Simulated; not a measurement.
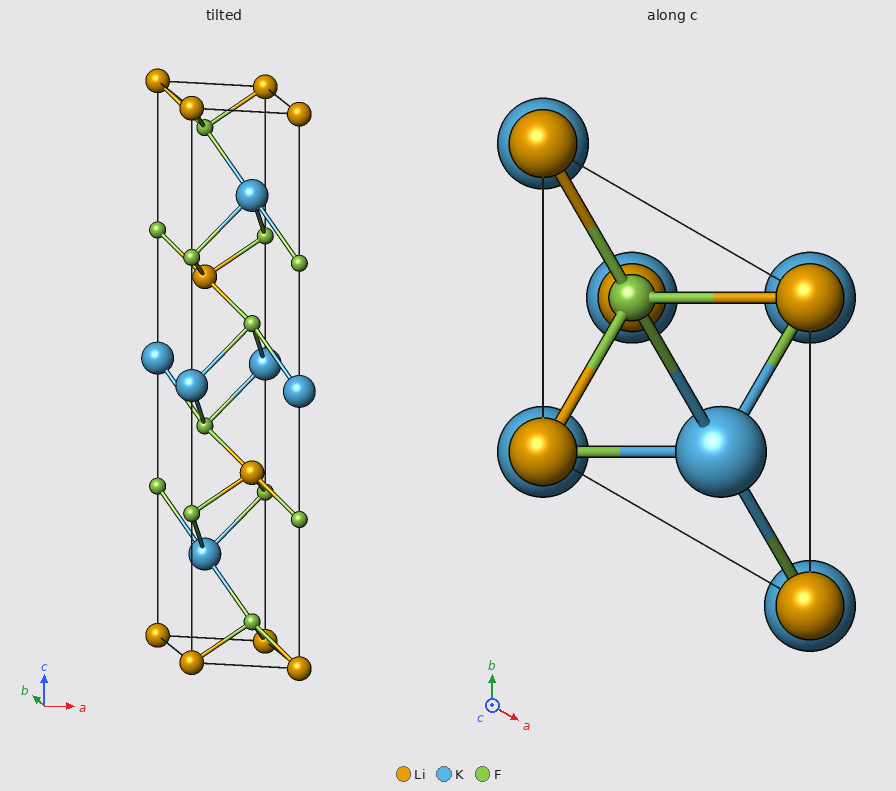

This ball-and-stick model is shown slightly off an axis and along the c axis. The frame is the conventional unit cell; atoms at its boundary are shown with their periodic copies.

KLiF₂, α-NaFeO₂ type, space group R-3m (No. 166), a = 3.245 Å, b = 3.245 Å, c = 16.947 Å, α = 90.00°, β = 90.00°, γ = 120.00°. Its origin is a structure type filled with these elements by a generator (whether the compound takes this form wasn't checked). Earlier steps of the study may have refined or changed the cell and positions. It was run through an electronic-structure code as a DFT input.

This one geometry was computed with an electronic-structure code (DFT, plane waves, PAW) at four levels of theory: PBE, HSE06, r2SCAN and PBE0. It was relaxed beforehand with r2SCAN.

Q: Which level gives the highest pressure at this volume, and what does that say about its equilibrium volume?

A: Highest: PBE (2.7 GPa), which points to the largest equilibrium volume. Lowest, with the smallest volume: r2SCAN (0.0 GPa). Levels within 0.5 GPa of each other can't be told apart.

Q: How does the band gap change with the level of theory?

A: PBE: a gap of 6.70 eV, direct; r2SCAN: a gap of 7.45 eV, direct; HSE06: a gap of 8.77 eV, direct; PBE0: a gap of 9.54 eV, direct.

Q: Collect the results in a table.

A:
| level | cutoff (eV) | k-mesh of the run's cell | gap (eV) | pressure (GPa) |
| --- | --- | --- | --- | --- |
| PBE | 420 | 10×10×10 | 6.70 | 2.7 |
| HSE06 | 420 | 6×6×6 | 8.77 | 1.1 |
| r2SCAN | 500 | 10×10×10 | 7.45 | 0.0 |
| PBE0 | 420 | 6×6×6 | 9.54 | 1.0 |

Gaps are taken on the k-mesh, the band path or extra points of each run.

Wall times with 4 atoms in the input: PBE band structure, 14 s; r2SCAN single point, 23 s; PBE0 single point, 3.8 min; HSE06 single point, 5.5 min. They ran on 2 threads (processor not recorded). Launch command: `dft run input.yaml --threads 2 --pin off --max-ram 2211MiB --backend cpu --events-out ev --progress --plain --runs-dir out`. The times give a sense of scale, and aren't a controlled comparison. The program was a development build.
